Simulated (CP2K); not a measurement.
# Core excitations of 2-methylpyrrole at the C K edge

The C K edge of one free molecule of 2-methylpyrrole (C₅H₇N), computed by linear-response time-dependent DFT in CP2K (PBE with 45 % exact exchange, aug-cc-pVDZ basis) at a relaxed geometry; the core level is corrected by the GW2X method. Each line is drawn as a Gaussian of 0.4 eV full width. Dashed lines mark the ionisation thresholds.

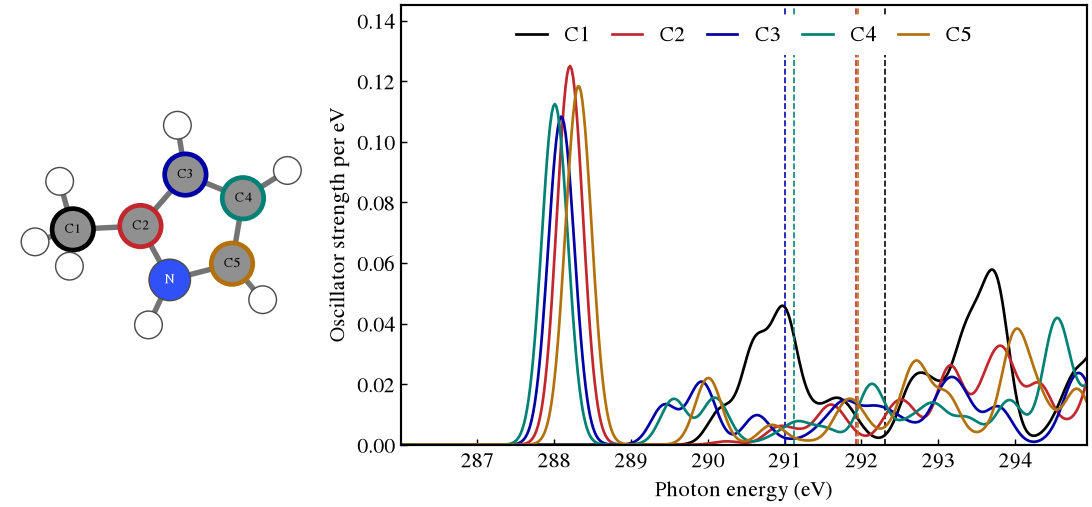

The first maxima lie at 288.0 eV for C4 (bonded to two C and H), 288.1 eV for C3 (bonded to two C and H), 288.2 eV for C2 (bonded to two C and N), 288.3 eV for C5 (bonded to C, N and H) and 291.0 eV for C1 (bonded to C and three H). The level of C1 is the deepest: its ionisation energy, 292.3 eV, exceeds that of C3 by 1.3 eV. C 1s lines computed in this way lie anywhere from about right to 2.5 eV too high, depending on the molecule; vibrations are left out. Past the threshold the finite basis replaces the continuum by separate lines, which shouldn't be read one by one.

Measured cost: 45 s on 2 threads of Arm Neoverse V2, shared host (CP2K, core-level spectrum, PBEh(45%), all-electron, C5H7N, 13 atoms, basis aug-cc-pVDZ).
